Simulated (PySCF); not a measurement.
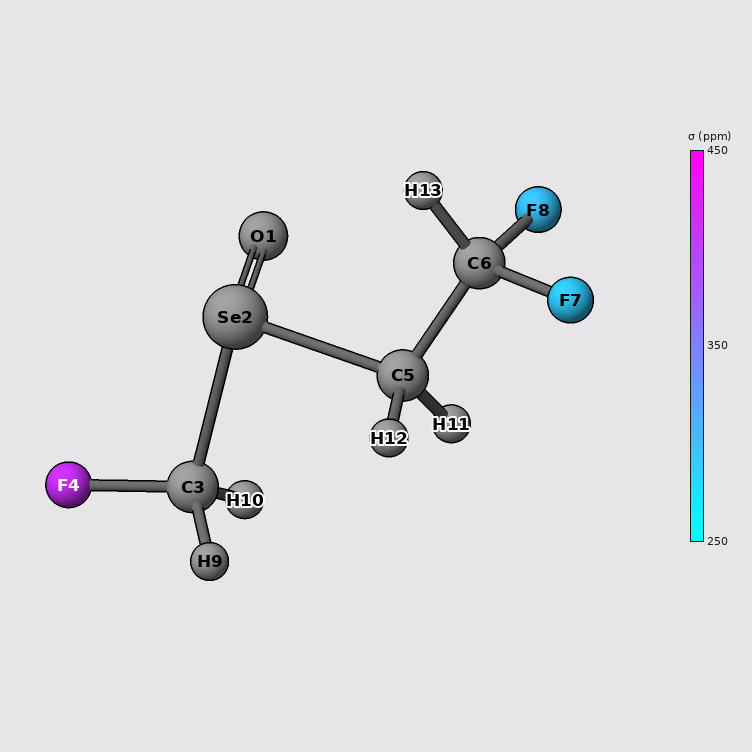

Atoms are coloured by their isotropic NMR shieldings (F only, the others grey). Geometry: an end point of a reaction path computed with GFN2-xTB. Method: GIAO PBE0/pcSseg-1 NMR shielding, non-relativistic, gas phase (PySCF 2.14.0).

List the isotropic NMR shieldings of the F atoms.

| atom | σ (ppm) |
| --- | --- |
| F4 | 412.4 |
| F7 | 289.6 |
| F8 | 295.7 |

Run time: the PBE0/pcSseg-1 NMR shielding run behind this (13 atoms in its input) needed 64 s on one thread (processor not recorded).
